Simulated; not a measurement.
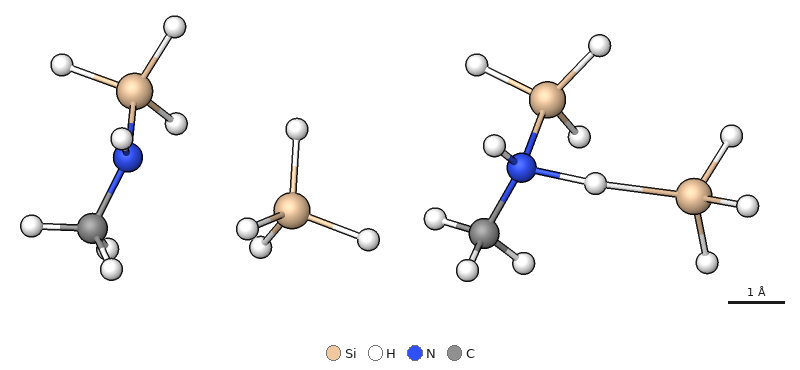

Two geometries of CH₁₁NSi₂ (started from a transition state, displaced along its imaginary mode), drawn at one scale. One is the start of a relaxation, the other its converged end. The picture is a ball-and-stick view, seen at a tilt.

Theory: RKS PBE0-D4/def2-TZVP. (force threshold 0.005 eV/Å; at most 200 steps)

Question: Which one is relaxed?

Answer: The left one is the relaxed one. The atom that moves furthest after the best rigid fit is an H atom (1.65 Å). Largest moves by element: H 1.65 Å, Si 0.53 Å, N 0.42 Å, C 0.19 Å. Among the contacts that change: H–N 1.370 → 2.978 Å, Si–Si 3.264 → 3.918 Å, H–Si 1.879 → 1.485 Å, N–Si 1.791 → 1.723 Å. Bond angles that change, for instance: H–Si–N 103.0° → 114.6°, H–Si–H 100.4° → 111.1°, Si–N–C 115.4° → 122.0°. Among other motions, groups turn about N–Si by about 20°. The energy falls by 1.574 eV in 47 accepted moves (49 points after the start). Largest force component: 1.5 eV/Å at the start, 0.0031 eV/Å at the end. The line search rejected the trial steps at points 7, 22 of the run, counted from 0. The run took 96 s on 8 threads of Arm Neoverse V2 (shared host).
